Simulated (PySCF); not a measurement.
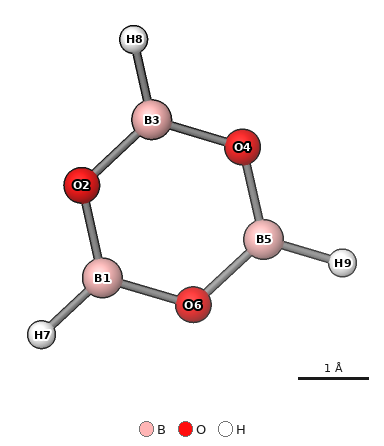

*The structure as given in the input (ball-and-stick view, seen on its broad side; atoms are numbered from 1 in the order of the input).*

**Run report: B$_{3}$H$_{3}$O$_{3}$ (charge +1), single-point calculation**

System: B$_{3}$H$_{3}$O$_{3}$, charge +1, multiplicity 2.
Method: PBE/6-31G*, UKS (PySCF 2.14.0).

The geometry is that of the parent species in another charge or spin state. The geometry comes from this level: PBE0-D4/def2-TZVP.

Input (input.py):
```python
from pyscf import gto, dft

mol = gto.M(
    atom='mol.xyz',
    spin=1,
    basis='6-31g*',
    verbose=3,
    charge=1,
    max_memory=1860,
)

calc0 = dft.UKS(mol, xc='pbe')
calc0.conv_tol = 1e-10
calc0.grids.level = 5
calc0.kernel()
if not calc0.converged:
    calc0 = calc0.newton().run(calc0.mo_coeff, calc0.mo_occ)

e_final = calc0.e_tot
print('E(%s) = %.9f' % ('PBE', e_final))
```

File mol.xyz:
```
9

B      1.301600     0.115800    -0.424700
O      0.612800    -1.053500    -0.624800
B     -0.686900    -1.172700    -0.202300
O     -1.297400    -0.115400     0.423200
B     -0.614800     1.056900     0.626900
O      0.684600     1.168900     0.201600
H      2.429300     0.216200    -0.792600
H     -1.281900    -2.188700    -0.377500
H     -1.147300     1.972500     1.170100
```

Run on 1 thread of Intel Xeon @ 2.50GHz (Skylake/Cascade Lake), 192 GiB of memory available, shared host.

Command:
```bash
OMP_NUM_THREADS=1 python input.py
```

Output:
```
WARN: HOMO -0.390126035196368 >= LUMO -0.390126035196368

WARN: HOMO -0.525073252267285 >= LUMO -0.524272744893708

WARN: HOMO -0.524878815649441 >= LUMO -0.524091334155166

WARN: HOMO -0.524834891227893 >= LUMO -0.524501900760531

WARN: HOMO -0.524744361404601 >= LUMO -0.524588568811389

WARN: HOMO -0.524727444974365 >= LUMO -0.524532654339165

WARN: HOMO -0.524960329882674 >= LUMO -0.524698085932324

WARN: HOMO -0.52484043546889 >= LUMO -0.524448496465025

WARN: HOMO -0.524993639760195 >= LUMO -0.524560223188834

WARN: HOMO -0.524595944462201 >= LUMO -0.52440204767955

WARN: HOMO -0.524704275864127 >= LUMO -0.524547794403678

WARN: HOMO -0.524821021726835 >= LUMO -0.524531081312773

WARN: HOMO -0.524858135671773 >= LUMO -0.524532721483508

WARN: HOMO -0.525032985170696 >= LUMO -0.524199093503889

WARN: HOMO -0.524873430619695 >= LUMO -0.524431654193207

WARN: HOMO -0.52484764107472 >= LUMO -0.524749804200203

WARN: HOMO -0.524985535262623 >= LUMO -0.524516818767062

WARN: HOMO -0.524953553339425 >= LUMO -0.524597182945652

WARN: HOMO -0.524636218651665 >= LUMO -0.524349807672518

WARN: HOMO -0.524834550422769 >= LUMO -0.524357977871077

WARN: HOMO -0.525206817068295 >= LUMO -0.524230492910961

WARN: HOMO -0.524648603240425 >= LUMO -0.52446347106718

WARN: HOMO -0.52449931848173 >= LUMO -0.524274137531188

WARN: HOMO -0.524980623150662 >= LUMO -0.524285460378278

WARN: HOMO -0.524929221546648 >= LUMO -0.524283997026147

WARN: HOMO -0.524735434785289 >= LUMO -0.524240029990981

WARN: HOMO -0.524567632666667 >= LUMO -0.523718587751504

WARN: HOMO -0.525268739213 >= LUMO -0.524446164206602

WARN: HOMO -0.525268355601142 >= LUMO -0.524446990714116

SCF not converged.
SCF energy = -301.515070581627 after 50 cycles  <S^2> = 0.75109958  2S+1 = 2.0010993

WARN: HOMO -0.5172047984173713 > LUMO -0.5322430663132893 was found in the canonicalized orbitals.

converged SCF energy = -301.520710259784  <S^2> = 0.75166612  2S+1 = 2.0016654
E(PBE) = -301.520710260
```

Results in brief:

| quantity | value |
| --- | --- |
| outcome | converged |
| total energy | −301.520710 hartree |
| basis functions | 90 |
| ⟨S²⟩ | 0.752 |
| wall time | 5.1 min |
| peak memory | 0.78 GiB |

Further notes kept with the run: dipole of an ion depends on the origin; occupied level above an empty one.
